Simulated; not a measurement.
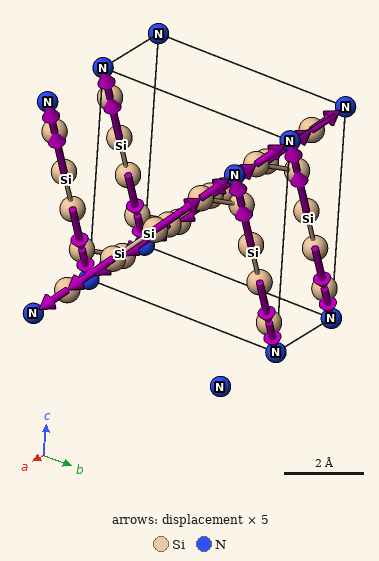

A relaxation of solid Si₈N (a generated structure, set up in I4/mmm) (coarse preliminary run). The starting structure is drawn; purple arrows show the displacements (the part carried along by the change of the cell is left out), 5 times their true length.

The picture is a ball-and-stick view of the cell of the calculation, repeated 2 × 1 × 1 with one cell outlined, seen slightly off an axis.

Method: DFT PBE, scalar-relativistic, plane waves, PAW.

Input file:
```yaml
crystal:
  lattice:
    - [-3.31623686, 3.31623686, 2.75054795]
    - [3.31623686, -3.31623686, 2.75054795]
    - [3.31623686, 3.31623686, -2.75054795]
  atoms:
    - { symbol: Si, position: [0.0, 0.60456759, 0.60456759] }
    - { symbol: Si, position: [0.0, 0.39543241, 0.39543241] }
    - { symbol: Si, position: [0.39543241, 0.0, 0.39543241] }
    - { symbol: Si, position: [0.60456759, 0.0, 0.60456759] }
    - { symbol: Si, position: [0.0, 0.16798974, 0.16798974] }
    - { symbol: Si, position: [0.0, 0.83201026, 0.83201026] }
    - { symbol: Si, position: [0.83201026, 0.0, 0.83201026] }
    - { symbol: Si, position: [0.16798974, 0.0, 0.16798974] }
    - { symbol: "N", position: [0.0, 0.0, 0.0] }
basis:
  ecutwfc: 420
kpoints:
  mp_grid: { grid: [4, 4, 4] }
hamiltonian:
  xc: pbe
scf:
  occupations: { method: gaussian, width: 0.1 }
  lower_state_search: "off"
output:
  forces: true
  stress: true
  eigenvalues: true
relax:
  adjacent_minimum: "off"
  f_tol: 0.04
  max_steps: 70
  cell: { stress_tol: 0.4 }
```

Command:
```bash
dft run input.yaml --threads 1 --pin off --max-ram 2560MiB --backend cpu --events-out ev --progress --plain --runs-dir out
```

Q: Atoms of which element are displaced furthest, and by how much?

A: Silicon: up to 0.31 Å, against 0.00 Å for nitrogen.

Q: What happened in the run?

A: The largest moves relative to the cell, 0.31 Å, are those of Si1, Si2, Si3 and Si4. Si3 goes along [−1 0 −1]. N stays in place. The drawn cell changes as follows: a = b = c 5.437 → 8.637 Å (+58.9 %), α 104.8° → 91.3°, β 104.8° → 91.3°, γ 119.2° → 162.8°; the volume changes by +55.5 %. Some distances before and after: Si1–Si1 5.501 → 2.580 Å, Si1–Si5 2.896 → 5.772 Å, Si1–Si7 2.850 → 4.832 Å, Si1–Si2 1.387 → 3.139 Å. Near contacts open: Si1–Si2 (1.39 → 3.14 Å), Si3–Si4 (1.39 → 3.14 Å), Si5–Si6 (2.23 → 3.67 Å), Si7–Si8 (2.23 → 3.67 Å). The space group stays I4/mmm (No. 139). The energy falls by 18288 meV per atom in 26 accepted moves (29 points after the start). Largest force component: 77 eV/Å at the start, 0.028 eV/Å at the end. Pressure: 418.60 GPa at the start and 0.18 GPa at the end. The line search rejected the trial step at point 19 of the run, counted from 0. At 2 points the geometry stayed and the basis and grid were re-selected for the new cell (energy shift of 457 meV per atom at most each time).

The PBE cell relaxation behind this (9 atoms in its input) needed 2.3 min of wall time on one thread of Arm Neoverse V1, with a peak memory of 0.52 GiB. The host was shared, and the program was a development build.
